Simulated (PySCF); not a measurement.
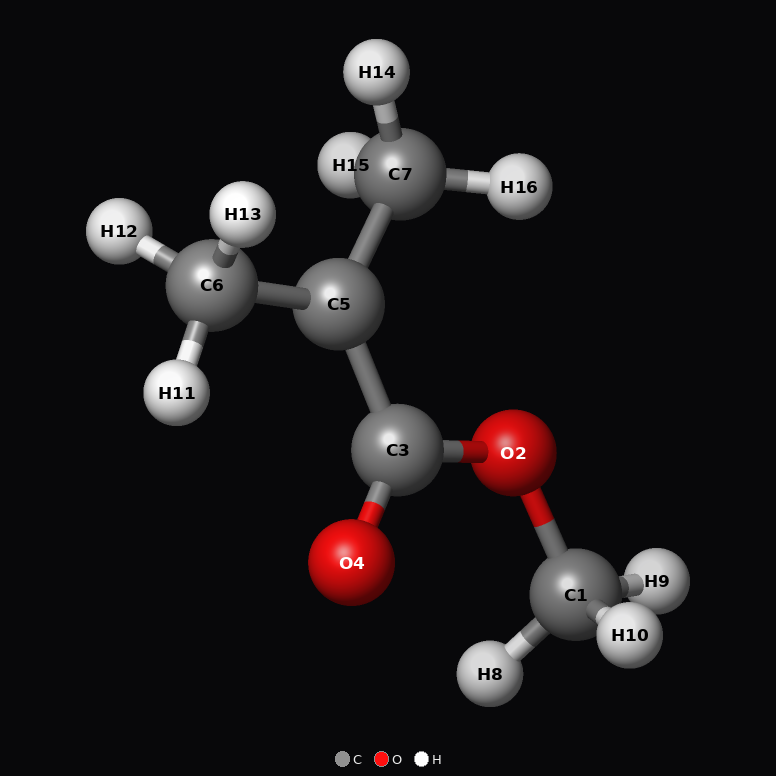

The species is neutral and a spin doublet. The geometry was computed by an optimisation with GFN2-xTB. No frequency run is at hand to confirm it as a minimum. Properties computed with UKS B3LYP, pcH-1 on C H O, non-relativistic (PySCF 2.14.0).

Give the isotropic hyperfine couplings (Fermi-contact term alone) of C1, O2, C3, O4, C5, C6, C7, H8, H9, H10, H11, H12, H13, H14, H15, H16.

```
atom  isotope  a_iso (MHz)
  C1      13C         −1.8
  O2      17O          0.8
  C3      13C        −39.4
  O4      17O        −13.5
  C5      13C         69.2
  C6      13C        −28.0
  C7      13C        −27.0
  H8       1H          5.5
  H9       1H          0.1
 H10       1H          8.5
 H11       1H          2.5
 H12       1H         89.6
 H13       1H         98.2
 H14       1H         22.5
 H15       1H        122.2
 H16       1H         42.2
```

Cost: the PySCF run behind this (16 atoms in its input) needed 59 s on one thread of Arm Neoverse V1, with a peak memory of 0.97 GiB. The host was shared with other jobs.
